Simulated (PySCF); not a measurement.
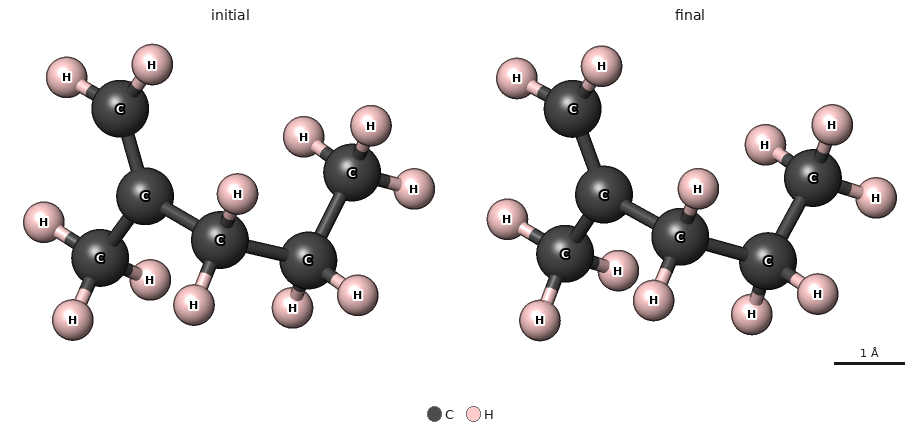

The structure of C$_{6}$H$_{12}$ before (left) and after (right) a relaxation, at one scale.

The picture is a ball-and-stick view, seen at a tilt.

The start comes from GFN2-xTB.

Method: PBE0-D3(BJ)/def2-SVP geometry optimisation, gas phase (PySCF). 

### Describe what moved and what it gained.

The energy falls by 0.064 eV in 7 geometry steps. Largest force component: 0.85 eV/Å at the start, 0.0063 eV/Å at the end. The forces were under the threshold at step 2 (counted from 0), but the run went on from there. The largest move after the best rigid fit is that of an H atom, 0.23 Å. Largest moves by element: H 0.23 Å, C 0.15 Å. Some distances before and after: C–H 1.077 → 1.094 Å, C–C 1.323 → 1.338 Å, C–H 1.089 → 1.103 Å. Bond angles that change, for instance: H–C–H 107.5° → 105.5°. The run took of the order of 70 core-seconds on a shared host.
